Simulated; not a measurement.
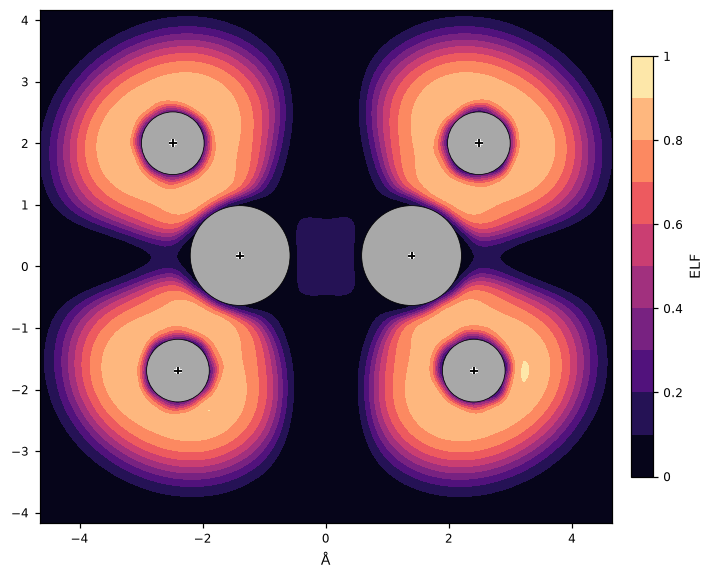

The ELF on a plane through atoms (crosses mark nuclei in the plane; grey discs cover the cores).

These are results of RKS PBE0-D4/def2-TZVP, not measurements.

Candidates:
A. C$_{11}$H$_{14}$Zr
B. C$_{7}$H$_{18}$O$_{4}$Ti
C. C$_{2}$H$_{8}$Al$_{2}$Cl$_{4}$N$_{2}$

> Which system is this?

Candidate C: C$_{2}$H$_{8}$Al$_{2}$Cl$_{4}$N$_{2}$ on the plane of atoms Cl7, Al6 and Cl8, which holds Al and Cl. Al–Cl (2.12 Å): the ELF peaks at about 0.85 in the valence shell of Cl, 0.9 Å from its nucleus, and is about 0.80 at the midpoint.

Cost: 3 timed runs behind this (PBE0-D4/def2-TZVP single point; inputs of 18 to 30 atoms) took 18 to 29 s of wall time each, on 4 threads of Arm Neoverse V2. The hosts were shared, and the program was a development build.
